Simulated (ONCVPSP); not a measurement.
# An ONCV potential for lithium, from input to tests

Do these settings give a usable potential? It is generated, then checked for transferability, scattering, ghosts and hardness.

Program: ONCVPSP 4.0.1. Reference atom: PBE, scalar-relativistic, spherical and spin-unpolarised. All values are calculated.

## 1. The design

Typed settings, in words:

| Quantity | Value |
| --- | --- |
| element | lithium (Li, Z = 3) |
| type | optimised norm-conserving Vanderbilt (ONCV) |
| frozen core | none |
| valence charge | 3 |
| reference configuration | 1s2 (charge +1) |
| partial waves | 1s: rc 0.70 bohr, ncon 4, nbas 8, qcut 21.7 1/bohr, 3 projectors, debl 3.2 Ha; p scattering state at 0.1 Ha: rc 0.60 bohr, ncon 4, nbas 8, qcut 13.9 1/bohr, 2 projectors, debl 3.6 Ha; d scattering state at 0.04 Ha: rc 0.70 bohr, ncon 5, nbas 8, qcut 12.1 1/bohr, 1 projector |
| local potential | polynomial inside 0.60 bohr (lpopt 5, dvloc0 4 Ha) |
| core correction | not asked for |

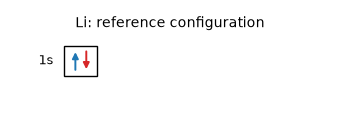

The outer shells as boxes. The arrows follow Hund's rule for the drawing; the calculation itself is spin-unpolarised.

The nodes and maxima of the atom's own shells, from an earlier all-electron run, set the scale for the radii.

All-electron outer shells of the reference configuration (PBE, scalar-relativistic, ld1.x):

```tsv
shell	level (eV)	outermost node (bohr)	outermost maximum (bohr)
1s	-60.41	–	0.36
2s	-6.79	0.81	2.53
2p	-4.75	–	2.53
```

## 2. Generating the potential

File Li.dat:

```
# ATOM AND REFERENCE CONFIGURATION
# atsym  z   nc   nv     iexc    psfile
  Li 3.00    0    1        4      upf
#
#   n    l    f
    1    0    2.00
#
# PSEUDOPOTENTIAL AND OPTIMIZATION
# lmax
    2
#
#   l,   rc,      ep,       ncon, nbas, qcut
    0    0.70    0.00    4    8   21.70
    1    0.60    0.10    4    8   13.90
    2    0.70    0.04    5    8   12.10
#
# LOCAL POTENTIAL
# lloc, lpopt,  rc(5),   dvloc0
    4    5    0.60    4.00
#
# VANDERBILT-KLEINMAN-BYLANDER PROJECTORs
# l, nproj, debl
    0    3    3.20
    1    2    3.60
    2    1    1.00
#
# MODEL CORE CHARGE
# icmod, fcfact, rcfact
    0    0.00    0.00
#
# LOG DERIVATIVE ANALYSIS
# epsh1, epsh2, depsh
   -4.00    5.00    0.02
#
# OUTPUT GRID
# rlmax, drl
    6.00    0.01
#
# TEST CONFIGURATIONS
# ncnf
    4
# nvcnf
#   n    l    f
    2
    1    0    2.00
    2    0    1.00
#
    2
    1    0    2.00
    2    0    0.50
#
    2
    1    0    2.00
    2    1    1.00
#
    2
    1    0    1.00
    2    0    1.00
#
```

Command:

```
$ oncvpsp.x < Li.dat > Li.out
```

Output in Li.out (without the consistency checks and plot data):

```text
ONCVPSP  (Optimized Norm-Conservinng Vanderbilt PSeudopotential)
scalar-relativistic version 4.0.1

#   n    l    f        energy (Ha)
    1    0    2.00    -2.2201946E+00

Reference configufation results
  iterations    24
  all-electron total energy (Ha)   -7.25755689D+00

Begin loop to  construct optimized pseudo wave functions
and semi-local pseudopoentials for all angular momenta

   Wellstate for l =  0  n =  3
     eigenvalue =   0.9798
     asymptotic potential =   1.4798
     half-point radius =  3.3472

   Wellstate for l =  0  n =  4
     eigenvalue =   4.1798
     asymptotic potential =   4.6798
     half-point radius =  2.4996

Calculating optimized projector #   1

 for l=   0

    Fraction of norm inside rc  0.703782
    Optimizing pswf for qcut=  21.71 a_B^-1,  ecut= 235.65 Ha
    Residual kinetic energy error=  2.17D-09 Ha

    Energy error per electron        Cutoff
         Ha          eV             Ha
         0.01000     0.27211       82.68
         0.00100     0.02721      116.88
         0.00010     0.00272      147.38
         0.00001     0.00027      173.02

Calculating optimized projector #   2

 for l=   0

    Fraction of norm inside rc  0.031169
    Optimizing pswf for qcut=  21.71 a_B^-1,  ecut= 235.65 Ha
    Residual kinetic energy error=  5.95D-10 Ha

    Energy error per electron        Cutoff
         Ha          eV             Ha
         0.01000     0.27211       46.26
         0.00100     0.02721       85.66
         0.00010     0.00272      121.61
         0.00001     0.00027      152.47

Calculating optimized projector #   3

 for l=   0

    Fraction of norm inside rc  0.025386
    Optimizing pswf for qcut=  21.71 a_B^-1,  ecut= 235.65 Ha
    Residual kinetic energy error=  2.44D-09 Ha

    Energy error per electron        Cutoff
         Ha          eV             Ha
         0.01000     0.27211       53.02
         0.00100     0.02721       92.54
         0.00010     0.00272      129.19
         0.00001     0.00027      161.30

   Wellstate for l =  1  n =  2
     eigenvalue =   0.1000
     asymptotic potential =   0.6000
     half-point radius =  2.4001

   Wellstate for l =  1  n =  3
     eigenvalue =   3.7000
     asymptotic potential =   4.2000
     half-point radius =  1.6166

Calculating optimized projector #   1

 for l=   1

    Fraction of norm inside rc  0.013839
    Optimizing pswf for qcut=  13.89 a_B^-1,  ecut=  96.47 Ha
    Residual kinetic energy error=  2.45D-06 Ha

    Energy error per electron        Cutoff
         Ha          eV             Ha
         0.01000     0.27211        7.95
         0.00100     0.02721       23.96
         0.00010     0.00272       50.94
         0.00001     0.00027       79.09

Calculating optimized projector #   2

 for l=   1

    Fraction of norm inside rc  0.044496
    Optimizing pswf for qcut=  13.89 a_B^-1,  ecut=  96.47 Ha
    Residual kinetic energy error=  1.47D-05 Ha

    Energy error per electron        Cutoff
         Ha          eV             Ha
         0.01000     0.27211       19.44
         0.00100     0.02721       45.46
         0.00010     0.00272       74.22
         0.00001     0.00027      100.84

   Wellstate for l =  2  n =  3
     eigenvalue =   0.0400
     asymptotic potential =   0.5400
     half-point radius = 10.8659

Calculating optimized projector #   1

 for l=   2

    Fraction of norm inside rc  0.000025
    Optimizing pswf for qcut=  12.08 a_B^-1,  ecut=  72.97 Ha
    Residual kinetic energy error=  4.59D-09 Ha

    Energy error per electron        Cutoff
         Ha          eV             Ha
         0.01000     0.27211        0.72
         0.00100     0.02721        1.74
         0.00010     0.00272        3.71
         0.00001     0.00027        8.01

Construct Vanderbilt / Kleinmman-Bylander projectors

B matrix Hermiticity error, ll=   0
   1   2   -1.2376E-04
   1   3    2.7043E-04
   2   3    4.3343E-05

  Orthonormal projector coefficients -1.7557E+01 -7.2674E+00 -1.3727E+00

B matrix Hermiticity error, ll=   1
   1   2    2.4409E-05

  Orthonormal projector coefficients -7.8866E+00 -2.5345E+00

Pseudoatom total energy   -7.236773

Diagnostic tests using Vanderbilt-Kleinman-Bylander pseudopotentials
  1 or more projectors used as specified by nproj input data

   l    rcore       rmatch      e in        delta e   norm test  slope test

   0   0.7004018   0.7216675  -2.2201946  -0.0000400   1.0000658   1.0000756
   0   0.7004018   0.7216675   0.9798054  -0.0001022   1.0002042   1.0002042
   0   0.7004018   0.7216675   4.1798054  -0.0001568   1.0003033   1.0003033

   1   0.6031116   0.6214234   0.1000000   0.0000117   1.0001098   1.0001098
   1   0.6031116   0.6214234   3.7000000   0.0001152   1.0001506   1.0001506

   2   0.7004018   0.7216675   0.0400000   0.0000843   1.0000013   1.0000013

 Testing for bound ghosts
   n   l    E NL Schr. Eq   E Basis Diag.   E Cutoff

   1   0       -2.220235       -2.203480    709.38

   2   1       -0.174525        1.415487    822.98

   3   2       -0.056400        2.654428    516.98

 Testing for highly-localized positive-energy ghosts
       l    <radius>/rc     E Basis Diag.   E Cutoff

Test configuration 0

   n   l     f        eae           eps        diff
   1   0  2.0000   -2.22019460   -2.22023464   -4.00D-05

    Total energies and differences
      AE_ref= -7.25755689D+00  AE_tst= -7.25755689D+00  dif=  0.00D+00
      PS_ref= -7.23677265D+00  PS_tst= -7.23677265D+00  dif= -7.28D-14
      PSP excitation error=  7.28D-14

Test configuration 1

   n   l     f        eae           eps        diff
   1   0  2.0000   -1.90562444   -1.90577335   -1.49D-04
   2   0  1.0000   -0.10562447   -0.10562763   -3.16D-06

    Total energies and differences
      AE_ref= -7.25755689D+00  AE_tst= -7.45219754D+00  dif= -1.95D-01
      PS_ref= -7.23677265D+00  PS_tst= -7.43141750D+00  dif= -1.95D-01
      PSP excitation error=  4.20D-06

Test configuration 2

   n   l     f        eae           eps        diff
   1   0  2.0000   -2.04910014   -2.04920967   -1.10D-04
   2   0  0.5000   -0.19634943   -0.19635379   -4.37D-06

    Total energies and differences
      AE_ref= -7.25755689D+00  AE_tst= -7.37691231D+00  dif= -1.19D-01
      PS_ref= -7.23677265D+00  PS_tst= -7.35613006D+00  dif= -1.19D-01
      PSP excitation error=  2.00D-06

Test configuration 3

   n   l     f        eae           eps        diff
   1   0  2.0000   -1.96094573   -1.96095364   -7.91D-06
   2   1  1.0000   -0.05746040   -0.05746076   -3.66D-07

    Total energies and differences
      AE_ref= -7.25755689D+00  AE_tst= -7.38652277D+00  dif= -1.29D-01
      PS_ref= -7.23677265D+00  PS_tst= -7.36573851D+00  dif= -1.29D-01
      PSP excitation error= -1.63D-08

Test configuration 4

   n   l     f        eae           eps        diff
   1   0  1.0000   -3.15975617   -3.15222544    7.53D-03
   2   0  1.0000   -0.45571618   -0.45533377    3.82D-04

    Total energies and differences
      AE_ref= -7.25755689D+00  AE_tst= -4.93828910D+00  dif=  2.32D+00
      PS_ref= -7.23677265D+00  PS_tst= -4.92052056D+00  dif=  2.32D+00
      PSP excitation error=  3.02D-03
```

Wall time 3.2 s (1 thread of Intel Xeon 6975P-C, shared host).

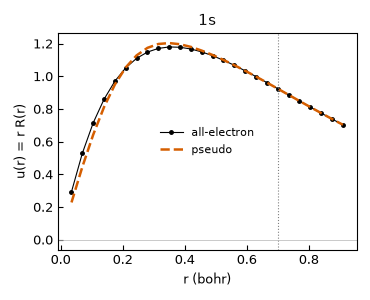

All-electron and pseudo partial waves (1s), with the matching radii dotted. The curves join 26 sampled radii.

## 3. Transferability, from the output's test configurations

The tests as a table, with energies relative to 1s2.

```csv
valence configuration,charge,ΔE all-electron (eV),error AE − PS (meV)
1s2 2s1,0,-5.296,+0.1
1s2 2s0.5,+0.5,-3.248,+0.1
1s2 2p1,0,-3.509,0.0
1s1 2s1,+1,63.111,+82
```

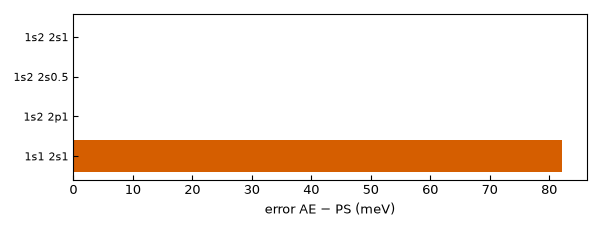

Error of the potential in each test configuration.

## 4. Does it scatter like the atom?

Taken from the files of the generation run. The phase is arctan(r·R′/R) of the radial function R, unwrapped, with energies in Ha. A pole is an energy at which the radial function vanishes at the test radius. The pseudo phase is shifted by a multiple of π to meet the all-electron one at the reference energy. Levels narrower than the energy grid can be missing from the poles. The last column is the largest difference on the grid between −0.5 and +0.5 Ha.

| channel | radius (bohr) | reference (Ha) | poles AE | poles PS | window around the reference with phases within 0.05 rad (Ha) | largest difference near zero (rad) |
| --- | --- | --- | --- | --- | --- | --- |
| s | 0.71 | -2.22 | 0.89 | 0.89 | the whole range | 0.000 |
| p | 0.61 | 0.10 | none | none | the whole range | 0.000 |
| d | 0.71 | 0.04 | none | none | the whole range | 0.000 |

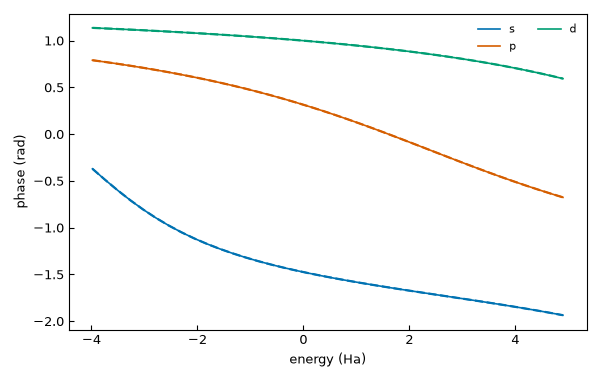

All-electron (solid) and pseudo (dashed) phases against energy.

## 5. Convergence and ghost test

Read off the output, the cutoffs (Ha) at which the residual kinetic energy of the hardest occupied pseudo-wave falls to 1 and 0.1 mHa per electron: 117 Ha and 147 Ha.

The program's own ghost test: no bound ghost flagged; no localised positive-energy state flagged.

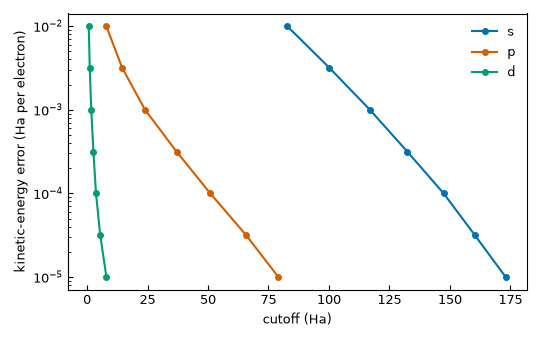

Convergence profile of the first projector's wave in each channel.

## 6. Outcome

```
                                                quantity                 value
  cutoffs for 1 and 0.1 mHa per electron, occupied waves     117 Ha and 147 Ha
                                            bound ghosts            none found
                                          GHOST(+) flags    none at low energy
                            largest test error (AE − PS)  +82 meV, for 1s1 2s1
largest phase difference near zero energy, channels read             0.000 rad
```

What this shows: By total energies transferability is fair: the largest error is 82 meV on 63.1 eV, for 1s1 2s1. That test lies far up in energy; among those under 40 eV, nearer to bonding, the largest error is 0.1 meV. It counts as very hard, with 117 Ha needed at the looser tolerance. It is free of bound ghosts as far as tested. Near zero energy the phases of the channels with partial waves agree within 0.001 rad.
